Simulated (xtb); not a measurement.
**Property calculation of GeNH3Cl2 (charge +1)**

GeNH3Cl2, charge +1, multiplicity 2, computed with GFN2-xTB, GBSA solvent chcl3 (xtb 6.7.1).

The geometry is that of the parent species in another charge or spin state. The geometry comes from this level: RDKit embedding + UFF.

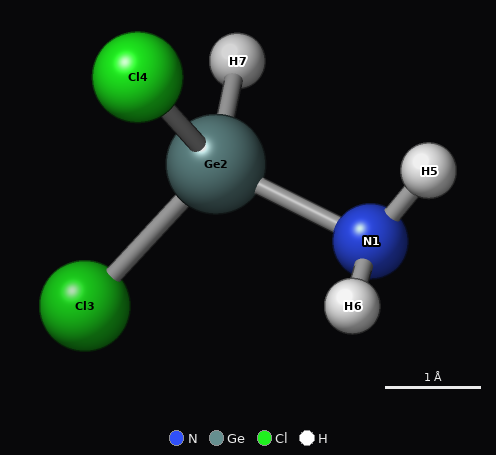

*The input geometry (ball-and-stick view, seen at a tilt; atoms are numbered from 1 in the order of the input). Sticks mark near contacts.*

Bond lengths as drawn: Cl–Ge 2.17 Å, Ge–H 1.55 Å, Ge–N 1.86 Å and H–N 1.04 Å.

Input file:
```python
import subprocess
from rdkit import Chem
from rdkit.Chem import AllChem

m = Chem.AddHs(Chem.MolFromSmiles("[NH2][GeH]([Cl])[Cl]"))
AllChem.EmbedMolecule(m, randomSeed=470)
AllChem.UFFOptimizeMolecule(m)
Chem.MolToXYZFile(m, "conf.xyz")
run = subprocess.run(["xtb", "conf.xyz", "--chrg", "1", "--uhf", "1", "--gbsa", "chcl3", "--vfukui", "--gfn", "2", "--iterations", "50", "--input", "detailed.inp", "--cma", "-v"], capture_output=True, text=True)
print(run.stdout)
```

File detailed.inp:
```
$gbsa
   gbsagrid=extreme
$scc
   temp=3000
$end
```

File conf.xyz:
```
7

N      1.203179   -0.052409   -0.424019
Ge    -0.613641    0.168990   -0.069602
Cl    -1.743737   -1.347364   -1.123915
Cl    -0.962641   -0.020152    2.059081
H      1.709120    0.663136    0.144061
H      1.472194   -0.986098   -0.041115
H     -1.064474    1.573897   -0.544490
```

Hardware: 1 thread of Intel Xeon (Granite Rapids), 176 GiB of memory available, shared host.

Run as:
```bash
python job.py
```

Log:
```
* xtb version 6.7.1
$$$$$$$$$$$$$$$$$$$$$$$$$$$$$$$$$$$$$$$$$$$$$$$$$$$$$$$$$$$$$$$$$$$$$$$$
 CONSTRAINTS & SCANS: DEBUG SECTION
$$$$$$$$$$$$$$$$$$$$$$$$$$$$$$$$$$$$$$$$$$$$$$$$$$$$$$$$$$$$$$$$$$$$$$$$
   ID    Z sym.   atoms
    1    7 N      1
    2   32 Ge     2
    3   17 Cl     3, 4
    4    1 H      5-7
$$$$$$$$$$$$$$$$$$$$$$$$$$$$$$$$$$$$$$$$$$$$$$$$$$$$$$$$$$$$$$$$$$$$$$$$

           -------------------------------------------------
          |                Calculation Setup                |
           -------------------------------------------------

          program call               : xtb conf.xyz --chrg 1 --uhf 1 --gbsa chcl3 --vfukui --gfn 2 --iterations 50 --input detailed.inp --cma -v
          coordinate file            : conf.xyz
          xtbhome directory          : .
          path for xtb               : [file]
          xcontrol input file        : detailed.inp
          omp threads                :                     1

           -------------------------------------------------
          |                 G F N 2 - x T B                 |
           -------------------------------------------------

      * Hamiltonian:
        H0-scaling (s, p, d)           1.850000    2.230000    2.230000
        zeta-weighting                 0.500000
      * Dispersion:
        s8                             2.700000
        a1                             0.520000
        a2                             5.000000
        s9                             5.000000
      * Repulsion:
        kExp                           1.500000    1.000000
        rExp                           1.000000
      * Coulomb:
        alpha                          2.000000
        third order                    shell-resolved
        anisotropic                    true
        a3                             3.000000
        a5                             4.000000
        cn-shift                       1.200000
        cn-exp                         4.000000
        max-rad                        5.000000

      * Solvation model:               GBSA
        Solvent                        chcl3
        Parameter file                 internal GFN2-xTB/GBSA
        Dielectric constant                4.8100E+00
        Reference state                gsolv [1 M gas/solution]
        Free energy shift                  4.1068E-03 Eh       2.5771E+00 kcal/mol
        Temperature                        2.9815E+02 K
        Density                            1.4900E+00 kg/L
        Solvent mass                       1.1938E+02 g/mol
        Interaction kernel             Still
        Born radius scaling (c1)           1.3539E+00
        Born radii integrator          GBOBC
        Born offset                        1.4626E-02 a0       2.7639E-02 AA
        H-bond correction              false
        Ion screening                  false
        Surface tension                    1.0000E-05 Eh       1.5569E+01 dyn/cm
        Grid points                              5810 per atom

          ...................................................
          :                      SETUP                      :
          :.................................................:
          :  # basis functions                  37          :
          :  # atomic orbitals                  34          :
          :  # shells                           14          :
          :  # electrons                        25          :
          :  max. iterations                    50          :
          :  Hamiltonian                  GFN2-xTB          :
          :  restarted?                      false          :
          :  GBSA solvation                   true          :
          :  PC potential                    false          :
          :  electronic temp.         3000.0000000     K    :
          :  accuracy                    1.0000000          :
          :  -> integral cutoff          0.2500000E+02      :
          :  -> integral neglect         0.1000000E-07      :
          :  -> SCF convergence          0.1000000E-05 Eh   :
          :  -> wf. convergence          0.1000000E-03 e    :
          :  Broyden damping             0.4000000          :
          :  net charge                          1          :
          :  unpaired electrons                  1          :
          ...................................................

 iter      E             dE          RMSdq      gap      omega  full diag
   1    -13.4811054 -0.134811E+02  0.129E+01    4.23       0.0  T
   2    -12.7159652  0.765140E+00  0.150E+01    7.97       1.0  T
   3    -15.1384623 -0.242250E+01  0.398E+00    6.33       1.0  T
   4    -15.1299025  0.855978E-02  0.339E+00    6.27       1.0  T
   5    -15.1507757 -0.208732E-01  0.217E+00    6.35       1.0  T
   6    -15.1667045 -0.159288E-01  0.948E-01    6.01       1.0  T
   7    -15.1700512 -0.334671E-02  0.531E-01    6.12       1.0  T
   8    -15.1707079 -0.656690E-03  0.253E-01    6.16       1.0  T
   9    -15.1707602 -0.522987E-04  0.192E-01    6.18       1.0  T
  10    -15.1707724 -0.121625E-04  0.117E-01    6.21       1.0  T
  11    -15.1708108 -0.383989E-04  0.423E-02    6.20       1.0  T
  12    -15.1708157 -0.498383E-05  0.199E-02    6.20       1.9  T
  13    -15.1708170 -0.127284E-05  0.390E-03    6.21       9.7  T
  14    -15.1708170  0.169090E-07  0.389E-03    6.21       9.7  T
  15    -15.1708171 -0.560302E-07  0.101E-03    6.21      37.6  T
  16    -15.1708171 -0.387268E-08  0.346E-04    6.21     109.2  T
  17    -15.1708171  0.331948E-10  0.345E-04    6.21     109.6  T

   *** convergence criteria satisfied after 17 iterations ***

         #    Occupation            Energy/Eh            Energy/eV
      -------------------------------------------------------------
         1        2.0000           -1.1227293             -30.5510
       ...           ...                  ...                  ...
         7        1.9967           -0.5569120             -15.1543
         8        1.9892           -0.5456575             -14.8481
         9        1.9536           -0.5314349             -14.4611
        10        1.8958           -0.5231573             -14.2358
        11        1.8096           -0.5164683             -14.0538
        12        1.7670           -0.5140357             -13.9876
        13        1.5888           -0.5061248             -13.7724 (HOMO)
        14        0.0000           -0.2780379              -7.5658 (LUMO)
        15                         -0.2007101              -5.4616
        16                         -0.1832214              -4.9857
        17                         -0.1478563              -4.0234
        18                         -0.0702705              -1.9122
       ...                                ...                  ...
        34                          1.0239587              27.8633
      -------------------------------------------------------------
                  HL-Gap            0.2280869 Eh            6.2066 eV
             Fermi-level           -0.4457182 Eh          -12.1286 eV

 SCC (total)                   0 d,  0 h,  0 min,  0.005 sec
 SCC setup                      ...        0 min,  0.001 sec ( 11.741%)
 Dispersion                     ...        0 min,  0.000 sec (  0.400%)
 classical contributions        ...        0 min,  0.000 sec (  0.172%)
 integral evaluation            ...        0 min,  0.001 sec ( 14.865%)
 iterations                     ...        0 min,  0.003 sec ( 48.737%)
 molecular gradient             ...        0 min,  0.001 sec ( 22.622%)
 printout                       ...        0 min,  0.000 sec (  1.344%)

         :::::::::::::::::::::::::::::::::::::::::::::::::::::
         ::                     SUMMARY                     ::
         :::::::::::::::::::::::::::::::::::::::::::::::::::::
         :: total energy             -15.130029863597 Eh    ::
         :: total w/o Gsasa/hb       -15.122698492492 Eh    ::
         :: gradient norm              0.043285924140 Eh/a0 ::
         :: HOMO-LUMO gap              6.206559992373 eV    ::
         ::.................................................::
         :: HOMO orbital eigv.       -13.772355920808 eV    ::
         :: LUMO orbital eigv.        -7.565795928435 eV    ::
         ::.................................................::
         :: SCC energy               -15.170813149529 Eh    ::
         :: -> isotropic ES            0.090415340322 Eh    ::
         :: -> anisotropic ES         -0.010109651287 Eh    ::
         :: -> anisotropic XC         -0.002024617876 Eh    ::
         :: -> dispersion             -0.004339607538 Eh    ::
         :: -> Gsolv                  -0.070246038193 Eh    ::
         ::    -> Gelec               -0.062914667089 Eh    ::
         ::    -> Gsasa               -0.011438165879 Eh    ::
         ::    -> Ghb                  0.000000000000 Eh    ::
         ::    -> Gshift               0.004106794775 Eh    ::
         :: repulsion energy           0.040783285932 Eh    ::
         :: add. restraining           0.000000000000 Eh    ::
         :: total charge               1.000000000016 e     ::
         ::.................................................::
         :: atomisation energy         0.801048913765 Eh    ::
         :::::::::::::::::::::::::::::::::::::::::::::::::::::

Fukui index Calculation

Run single point for reduced species

 iter      E             dE          RMSdq      gap      omega  full diag
   1    -15.6141769 -0.156142E+02  0.231E+00    6.21       0.0  T
   2    -15.6201033 -0.592641E-02  0.191E+00    5.96       1.0  T
   3    -15.6200887  0.145691E-04  0.946E-01    5.79       1.0  T
   4    -15.6170609  0.302782E-02  0.122E+00    5.95       1.0  T
   5    -15.6228749 -0.581396E-02  0.450E-01    5.80       1.0  T
   6    -15.6232858 -0.410971E-03  0.309E-01    5.72       1.0  T
   7    -15.6234078 -0.122007E-03  0.175E-01    5.68       1.0  T
   8    -15.6234669 -0.590425E-04  0.634E-02    5.68       1.0  T
   9    -15.6234743 -0.742275E-05  0.157E-02    5.68       2.4  T
  10    -15.6234748 -0.515733E-06  0.689E-03    5.68       5.5  T
  11    -15.6234749 -0.123558E-06  0.206E-03    5.68      18.4  T
  12    -15.6234749 -0.323895E-08  0.125E-03    5.68      30.3  T
  13    -15.6234750 -0.432284E-08  0.372E-04    5.68     101.7  T
  14    -15.6234750 -0.296970E-09  0.202E-04    5.68     186.8  T
     SCC iter.                  ...        0 min,  0.002 sec
     gradient                   ...        0 min,  0.001 sec

Run single point for oxidized species

 iter      E             dE          RMSdq      gap      omega  full diag
   1    -14.6287175 -0.146287E+02  0.231E+00    0.22       0.0  T
   2    -14.6237475  0.496997E-02  0.267E+00    0.18       1.0  T
   3    -14.6359084 -0.121609E-01  0.199E+00    0.15       1.0  T
   4    -14.6212574  0.146510E-01  0.212E+00    0.18       1.0  T
   5    -14.6112783  0.997907E-02  0.217E+00    0.13       1.0  T
   6    -14.6371799 -0.259016E-01  0.541E-01    0.15       1.0  T
   7    -14.6370350  0.144961E-03  0.436E-01    0.15       1.0  T
   8    -14.6365522  0.482773E-03  0.457E-01    0.14       1.0  T
   9    -14.6377783 -0.122615E-02  0.210E-01    0.14       1.0  T
  10    -14.6379455 -0.167115E-03  0.861E-02    0.14       1.0  T
  11    -14.6379713 -0.257893E-04  0.490E-02    0.14       1.0  T
  12    -14.6379822 -0.109093E-04  0.810E-03    0.14       4.7  T
  13    -14.6379821  0.346589E-07  0.604E-03    0.14       6.3  T
  14    -14.6379821  0.146506E-07  0.551E-03    0.14       6.9  T
  15    -14.6379823 -0.157415E-06  0.232E-03    0.14      16.3  T
  16    -14.6379823 -0.321606E-07  0.318E-04    0.14     118.9  T
  17    -14.6379823 -0.437051E-09  0.125E-04    0.14     302.0  T
     SCC iter.                  ...        0 min,  0.002 sec
     gradient                   ...        0 min,  0.001 sec

Fukui functions:
     #        f(+)     f(-)     f(0)
     1N       0.154    0.155    0.155
     2Ge     -0.031   -0.004   -0.017
     3Cl      0.307    0.280    0.293
     4Cl      0.315    0.281    0.298
     5H       0.054    0.055    0.055
     6H       0.051    0.054    0.052
     7H       0.149    0.179    0.164
           -------------------------------------------------
          |                Property Printout                |
           -------------------------------------------------

    * Orbital Energies and Occupations

         #    Occupation            Energy/Eh            Energy/eV
      -------------------------------------------------------------
         1        2.0000           -1.1227293             -30.5510
         2        2.0000           -1.1191656             -30.4540
         3        2.0000           -0.7508091             -20.4306
         4        2.0000           -0.6717421             -18.2790
         5        2.0000           -0.6007663             -16.3477
         6        1.9992           -0.5709583             -15.5366
         7        1.9967           -0.5569120             -15.1543
         8        1.9892           -0.5456575             -14.8481
         9        1.9536           -0.5314349             -14.4611
        10        1.8958           -0.5231573             -14.2358
        11        1.8096           -0.5164683             -14.0538
        12        1.7670           -0.5140357             -13.9876
        13        1.5888           -0.5061248             -13.7724 (HOMO)
        14        0.0000           -0.2780379              -7.5658 (LUMO)
        15                         -0.2007101              -5.4616
        16                         -0.1832214              -4.9857
        17                         -0.1478563              -4.0234
        18                         -0.0702705              -1.9122
        19                         -0.0695073              -1.8914
        20                         -0.0691852              -1.8826
        21                         -0.0690818              -1.8798
        22                         -0.0663055              -1.8043
        23                         -0.0662088              -1.8016
        24                         -0.0618509              -1.6830
       ...                                ...                  ...
        34                          1.0239587              27.8633
      -------------------------------------------------------------
                  HL-Gap            0.2280869 Eh            6.2066 eV
             Fermi-level           -0.4457182 Eh          -12.1286 eV

     #   Z          covCN         q      C6AA      α(0)
     1   7 N        2.545    -0.207    25.524     7.503
     2  32 Ge       3.383     0.264   174.530    24.134
     3  17 Cl       0.813     0.136    95.119    14.920
     4  17 Cl       0.813     0.124    95.445    14.945
     5   1 H        0.860     0.245     0.905     1.490
     6   1 H        0.860     0.239     0.927     1.508
     7   1 H        0.923     0.198     1.108     1.646

 Mol. C6AA /au·bohr⁶  :       1647.998042
 Mol. C8AA /au·bohr⁸  :      81657.009112
 Mol. α(0) /au        :         66.146057

Wiberg/Mayer (AO) data.
largest (>0.10) Wiberg bond orders for each atom

 ---------------------------------------------------------------------------
     #   Z sym  total        # sym  WBO       # sym  WBO       # sym  WBO
 ---------------------------------------------------------------------------
     1   7 N    3.054 --     2 Ge   1.039     6 H    0.897     5 H    0.897
     2  32 Ge   3.928 --     3 Cl   1.091     4 Cl   1.079     1 N    1.039
                             7 H    0.647
     3  17 Cl   1.294 --     2 Ge   1.091
     4  17 Cl   1.287 --     2 Ge   1.079
     5   1 H    0.937 --     1 N    0.897
     6   1 H    0.939 --     1 N    0.897
     7   1 H    0.869 --     2 Ge   0.647
 ---------------------------------------------------------------------------

Topologies differ in total number of bonds
Writing topology from bond orders to xtbtopo.mol

molecular dipole:
                 x           y           z       tot (Debye)
 q only:        1.772      -0.292      -0.146
   full:        2.290      -0.605       0.087       6.024
molecular quadrupole (traceless):
                xx          xy          yy          xz          yz          zz
 q only:        4.787       0.863      -3.704      -2.416       0.084      -1.083
  q+dip:        6.674       1.258      -2.846      -1.043      -0.137      -3.828
   full:        6.789       1.342      -3.035      -1.177      -0.154      -3.754

           -------------------------------------------------
          | TOTAL ENERGY              -15.130029863597 Eh   |
          | GRADIENT NORM               0.043285924140 Eh/α |
          | HOMO-LUMO GAP               6.206559992373 eV   |
           -------------------------------------------------

------------------------------------------------------------------------
 unit  open   action     filename
   10 false : read       detailed.inp
   10 false : read       conf.xyz
   10 false : read       detailed.inp
   10 false : read       [file]
   10 false : written    charges
   10 false : written    wbo
   10 false : written    xtbtopo.mol
   10 false : written    xtbrestart

------------------------------------------------------------------------
------------------------------------------------------------------------
 total:
 *  cpu-time:     0 d,  0 h,  0 min,  0.021 sec
 * ratio c/w:     1.000 speedup
 SCF:
 *  cpu-time:     0 d,  0 h,  0 min,  0.005 sec
 * ratio c/w:     1.000 speedup
```

Results in brief:

| quantity | value |
| --- | --- |
| outcome | converged |
| electrons treated | 25 |
| total energy | −15.130030 hartree |
| dispersion energy | −0.004340 hartree |
| solvation energy | −0.070246 hartree |
| basis functions | 37 |
| peak memory | 0.08 GiB |

Settings chosen away from the usual ones: method = gfn2-xtb; task = vfukui; x = {"surface_grid": "extreme", "etemp": 3000, "max_iter": 50}; partner = cation; sm = GBSA; solvent = chcl3. These settings are looser than, or depart from, a standard set-up, so the numbers are not reference values for this system.
